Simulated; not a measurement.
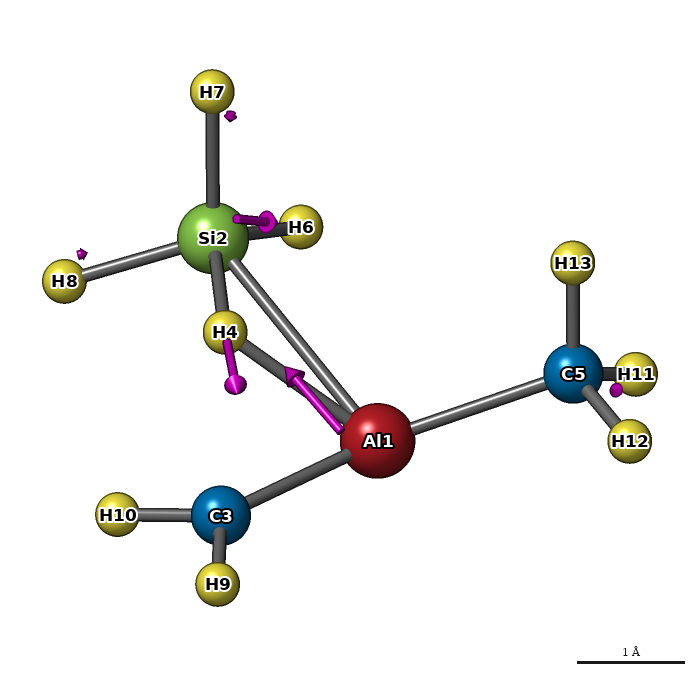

Arrows show the forces on the atoms, 3 Å of arrow for 1 eV/Å; forces under a tenth of the largest aren't drawn. Level of theory: PBE0-D4/def2-SVP.

> Along which bond is the force strongest?

Si2–H4, now 1.711 Å: the forces push its atoms apart, so a first step downhill lengthens it.

List the force components in the frame of the picture (x right, y up, z towards the viewer), in eV/Å.

```json
{"atom": "Al1", "Fx": "−0.18", "Fy": "0.20", "Fz": "−0.13"}
{"atom": "Si2", "Fx": "0.13", "Fy": "−0.01", "Fz": "−0.16"}
{"atom": "C3", "Fx": "0.02", "Fy": "0.01", "Fz": "−0.01"}
{"atom": "H4", "Fx": "0.03", "Fy": "−0.16", "Fz": "0.28"}
{"atom": "C5", "Fx": "0.00", "Fy": "0.00", "Fz": "−0.03"}
{"atom": "H6", "Fx": "−0.01", "Fy": "0.00", "Fz": "0.02"}
{"atom": "H7", "Fx": "0.00", "Fy": "−0.03", "Fz": "−0.01"}
{"atom": "H8", "Fx": "0.03", "Fy": "0.01", "Fz": "0.00"}
{"atom": "H9", "Fx": "0.00", "Fy": "0.00", "Fz": "0.00"}
{"atom": "H10", "Fx": "0.00", "Fy": "−0.01", "Fz": "0.01"}
{"atom": "H11", "Fx": "−0.02", "Fy": "0.01", "Fz": "0.04"}
{"atom": "H12", "Fx": "0.00", "Fy": "0.01", "Fz": "0.00"}
{"atom": "H13", "Fx": "0.01", "Fy": "−0.03", "Fz": "−0.01"}
```

Run time: a run of the PBE0-D4/def2-SVP calculation behind this (13 atoms in its input) took 2.1 min of wall time on 4 threads of Arm Neoverse N1. Command: `dft run in.yaml --threads 4 --pin off --events-out ev --progress --plain --max-ram 9574MiB`. The host was shared, and the program was a development build.
